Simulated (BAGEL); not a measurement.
# MgHSCl (SMILES [SH][Mg][Cl]): HF/STO-3G (density fitting with qzvpp-jkfit)

Aim: the vertical ionisation energy of MgHSCl at HF/STO-3G (density fitting with qzvpp-jkfit), from 2 runs. 

The results are computed with BAGEL 1.2.2.

## 1. The structure to begin with

The species is MgHSCl (4 atoms), meant as a singlet with charge 0. As SMILES, `[SH][Mg][Cl]`. The shape is that of a PBE0-D4/def2-TZVP optimisation.

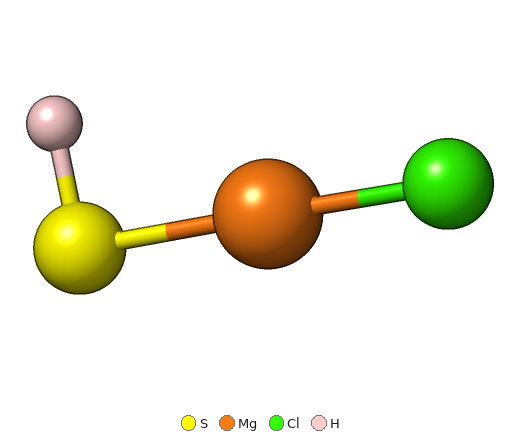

Viewed from a chosen angle; sulfur yellow, magnesium orange, chlorine green, hydrogen pink.

## 2. A single-point energy at HF/STO-3G (density fitting with qzvpp-jkfit)

The input, job.json:

```json
{ "bagel" : [

{
  "title" : "molecule",
  "basis" : "sto-3g",
  "df_basis" : "qzvpp-jkfit",
  "angstrom" : true,
  "geometry" : [
    { "atom" : "S", "xyz" : [      -0.319800,       1.572300,      -0.514300 ] },
    { "atom" : "Mg", "xyz" : [      -0.241400,      -0.656200,      -0.055400 ] },
    { "atom" : "Cl", "xyz" : [      -0.189400,      -2.791200,       0.368500 ] },
    { "atom" : "H", "xyz" : [       0.806300,       1.814800,       0.180700 ] }
  ]
},

{ "title" : "hf" },

{ "title" : "print", "file" : "orbitals.molden", "orbitals" : true }

]}
```

On the command line:

```sh
$ BAGEL_NUM_THREADS=1 BAGEL job.json > job.out
```

Log:

```text
* using 1 threads per process

  ===============================================================
  ===============================================================

  *** Geometry ***

  { "atom" : "S", "xyz" : [     -0.604334,      2.971216,     -0.971886 ] },
  { "atom" : "Mg", "xyz" : [     -0.456180,     -1.240038,     -0.104691 ] },
  { "atom" : "Cl", "xyz" : [     -0.357914,     -5.274604,      0.696364 ] },
  { "atom" : "H", "xyz" : [      1.523686,      3.429475,      0.341474 ] },

  Number of auxiliary basis functions:      386

  Since a DF basis is specified, we compute 2- and 3-index integrals:
    o Being stored without compression. Storage requirement is 0.002 GB

  Number of basis functions:       28
  Number of electrons      :       46

    * METHOD: MOLECULE                             0.06

  *** RHF ***

  === Nuclear Repulsion ===
   137.0848318548

      * DIIS with orbital gradients will be used.

  === RHF iteration (sto-3g) ===
      0      -1045.53842796          0.01374877           0.01
      1      -1045.59719731          0.00269468           0.01
      2      -1045.59943863          0.00059658           0.01
      3      -1045.59963415          0.00010361           0.01
      4      -1045.59964115          0.00001648           0.01
      5      -1045.59964134          0.00000238           0.01
      6      -1045.59964135          0.00000027           0.01
      7      -1045.59964135          0.00000006           0.01
      8      -1045.59964135          0.00000001           0.01
      9      -1045.59964135          0.00000000           0.01
    * SCF iteration converged.

    * Permanent dipole moment:
           (   -0.150203,    -0.649319,     0.019346) a.u.

    * METHOD: HF                                   0.13

    * METHOD: PRINT                                0.00

  ===============================================================
```

It took 0.52 s on 1 thread of Intel Xeon 6975P-C (Granite Rapids), shared host; peak memory 0.081 GiB.

## 3. The doublet cation, same level

The input, input.json:

```json
{ "bagel": [

{
  "title": "molecule",
  "basis": "sto-3g",
  "df_basis": "qzvpp-jkfit",
  "angstrom": "true",
  "geometry": [
    { "atom": "S", "xyz": [   -0.319800,    1.572300,   -0.514300 ] },
    { "atom": "Mg", "xyz": [   -0.241400,   -0.656200,   -0.055400 ] },
    { "atom": "Cl", "xyz": [   -0.189400,   -2.791200,    0.368500 ] },
    { "atom": "H", "xyz": [    0.806300,    1.814800,    0.180700 ] }
  ]
},
{ "title": "uhf", "charge": 1, "nopen": 1 },
{ "title": "print", "file": "orbitals.molden", "orbitals": "true" }

]}
```

On the command line:

```sh
$ BAGEL_NUM_THREADS=1 BAGEL input.json > input.out
```

Log:

```text
* using 1 threads per process

  ===============================================================
  ===============================================================

  *** Geometry ***

  { "atom" : "S", "xyz" : [     -0.604334,      2.971216,     -0.971886 ] },
  { "atom" : "Mg", "xyz" : [     -0.456180,     -1.240038,     -0.104691 ] },
  { "atom" : "Cl", "xyz" : [     -0.357914,     -5.274604,      0.696364 ] },
  { "atom" : "H", "xyz" : [      1.523686,      3.429475,      0.341474 ] },

  Number of auxiliary basis functions:      386

  Since a DF basis is specified, we compute 2- and 3-index integrals:
    o Being stored without compression. Storage requirement is 0.002 GB

  Number of basis functions:       28
  Number of electrons      :       46

    * METHOD: MOLECULE                             0.06

  *** Open-shell HF ***

  === Nuclear Repulsion ===
   137.0848318548

      * DIIS with orbital gradients will be used.

  === UHF iteration (sto-3g) ===
      0      -1045.34352561          0.02735171           0.02
      1      -1045.41368419          0.00498743           0.02
      2      -1045.41657824          0.00130140           0.02
      3      -1045.41688082          0.00023534           0.02
      4      -1045.41692009          0.00003196           0.02
      5      -1045.41693309          0.00000842           0.02
      6      -1045.41693873          0.00000279           0.02
      7      -1045.41694073          0.00000121           0.02
      8      -1045.41694140          0.00000045           0.02
      9      -1045.41694151          0.00000006           0.02
     10      -1045.41694151          0.00000002           0.02
     11      -1045.41694151          0.00000001           0.02
    * SCF iteration converged.

    * S^2 (UHF) is 0.7552

    * Permanent dipole moment:
           (   -0.302119,    -3.593588,     0.457566) a.u.

    * METHOD: UHF                                  0.24

    * METHOD: PRINT                                0.00

  ===============================================================
```

It took 0.6 s on 1 thread of Intel Xeon 6975P-C (Granite Rapids), shared host; peak memory 0.081 GiB.

## 4. What came out

Level: HF/STO-3G (density fitting with qzvpp-jkfit).

| quantity | value |
| --- | --- |
| singlet MgHSCl: total energy | -1045.59964 Eh |
| singlet MgHSCl: dipole moment | 1.69 D |
| singlet MgHSCl: HOMO energy | -6.26 eV |
| singlet MgHSCl: LUMO energy | 8.03 eV |
| singlet MgHSCl: HOMO–LUMO gap | 14.28 eV |
| doublet cation: total energy | -1045.41694 Eh |
| doublet cation: ⟨S²⟩ | 0.755 |
| vertical ionisation energy (to the doublet cation) | 4.972 eV |

What this shows: Removing an electron at fixed nuclei costs 4.97 eV (115 kcal/mol). The negative HOMO energy of the first species, 6.26 eV, lies 1.29 eV above that difference. In a minimal basis such a difference can be off by several eV, whatever the method.
